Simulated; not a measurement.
## Electronic structure of C2HFSn (SMILES F[C]1=[Sn]=[CH]1) in real space

Input file:

```
crystal:
  periodic: [false, false, false]
  atoms:
    - {symbol: C, position_ang: [-0.169020, 0.367216, 0.512787]}
    - {symbol: C, position_ang: [0.577806, 0.392559, -0.608877]}
    - {symbol: F, position_ang: [1.471589, -0.472276, -1.102780]}
    - {symbol: Sn, position_ang: [-0.600177, 2.200281, -0.591239]}
    - {symbol: H, position_ang: [-0.299197, -0.325992, 1.361120]}
basis:
  gaussian: {orbitals: def2-TZVPD}
hamiltonian: {xc: pbe0}
output: {forces: true, orbitals: {seedname: orbitals}}
```

Launched as:

```sh
dft run input.yaml --threads 1 --pin off --max-ram 2610MiB --events-out events.jsonl --progress --plain --runs-dir runs
```

Geometry: PBE-D3(BJ)/def2-SVP; core potentials replace the inner electrons of Sn.

Method: isolated molecule in a Gaussian basis; Kohn-Sham density functional theory, functional PBE0.

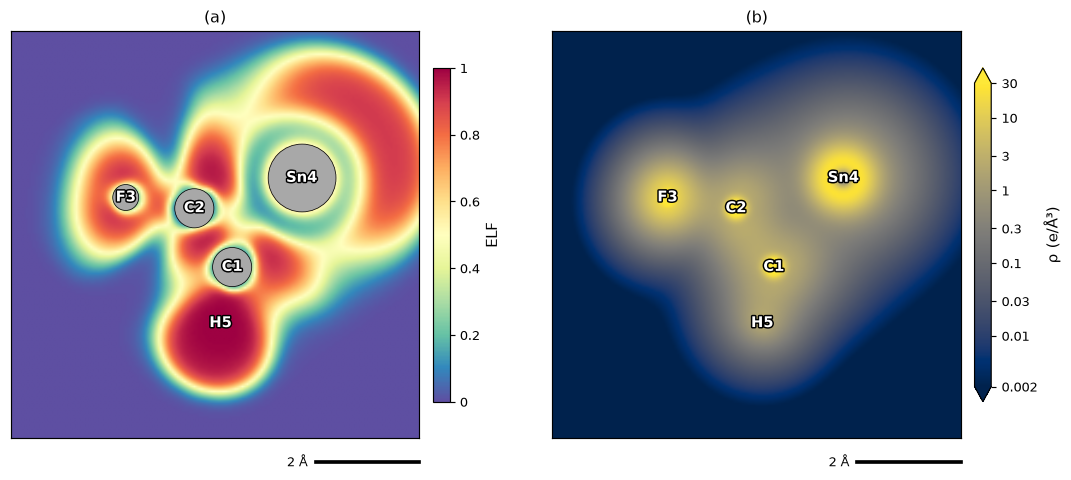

Figure 1. (a) electron localisation function; (b) electron density on the molecular plane. Grey discs cover the atomic cores in the ELF map.

Interpret the plot.

Answer. The plane passes through C, F, Sn and H nuclei.
C–F (1.34 Å): the density is about 2.3 e/Å³ at the midpoint; the ELF peaks at about 0.85 between the atoms: a polar covalent bond.
C–C (1.35 Å): ρ at the midpoint is about 2.3 e/Å³; the ELF peaks at about 0.90 between the atoms, as expected for a covalent bond.
C–Sn (2.16 Å): ρ at the midpoint is about 0.59 e/Å³; the ELF peaks at about 0.70 in the valence shell of C, 0.7 Å from its nucleus, and drops to about 0.15 between the two atoms.
C–H (1.10 Å): ρ is about 1.9 e/Å³ halfway; the ELF climbs to about 1 towards the hydrogen, as it does in any bond to H: an ordinary covalent bond to hydrogen.
The ELF also peaks beside F3, away from the bonds: lone-pair regions.

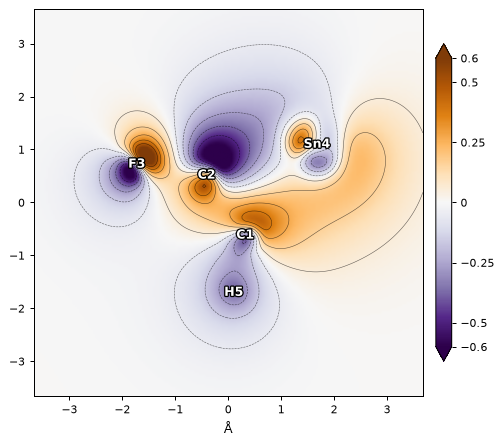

Figure 2. The HOMO on the molecular plane (values in Å⁻³ᐟ²; the overall sign is arbitrary).

Where does this orbital lie, and at what energy?

Answer. Its weight (Hirshfeld) is mainly on Sn4 (about 35 %), C2 (about 35 %), C1 (about 15 %) and F3 (about 10 %); it is symmetric in the molecular plane (an in-plane orbital: σ, lone-pair or in-plane π type). Its energy is −6.87 eV.

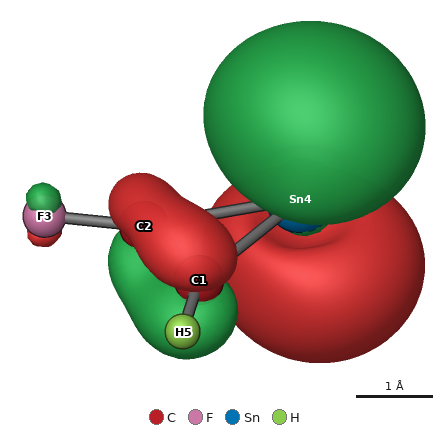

Figure 3. The LUMO at ±0.1 Å⁻³ᐟ² (green and red are the two phases), seen at an oblique angle.

Where does this orbital lie, and at what energy?

Answer. It lies mainly on Sn4 (about 85 %) and C1 (about 10 %); it changes sign across the molecular plane (π type). Its energy is −2.31 eV.

Cost: the run behind this (5 atoms in its input) took 19 s of wall time on one thread of AMD EPYC (Zen 3). The host was shared, so the time is rough. The program was a development build.
